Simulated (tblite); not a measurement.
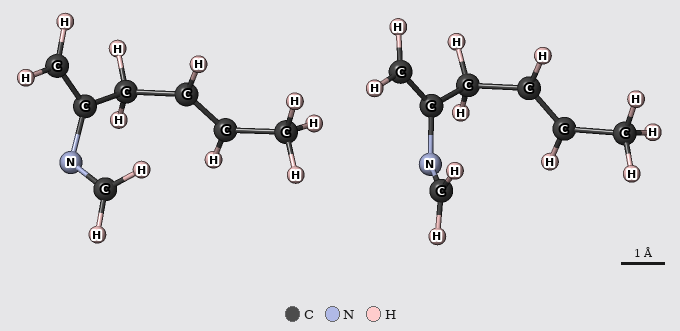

Two geometries of C₇H₁₁N, drawn at one scale. One is the start of a relaxation, the other its converged end. Style: ball-and-stick. Shown at a tilt.

Level of theory: GFN2-xTB geometry optimisation, gas phase (tblite 0.8.0). 

### Which geometry has the lower energy?

The right one is the relaxed one. An H atom moves most after the best rigid fit: 0.83 Å. Largest moves by element: H 0.83 Å, N 0.47 Å, C 0.20 Å. Near-neighbour distances that change, for instance: C–N 1.305 → 1.253 Å, C–H 1.106 → 1.081 Å, C–C 1.343 → 1.322 Å, C–C 1.502 → 1.492 Å. Among the angles between lasting bonds that change: C–N–C 113.4° → 124.0°, N–C–C 118.0° → 113.0°, H–C–H 105.6° → 109.6°. Groups turn about C–N by about 40°. The energy falls by 30.6 kJ/mol in 102 geometry steps. Cost: 0.51 s on 1 thread of Arm Neoverse V2 (shared host).
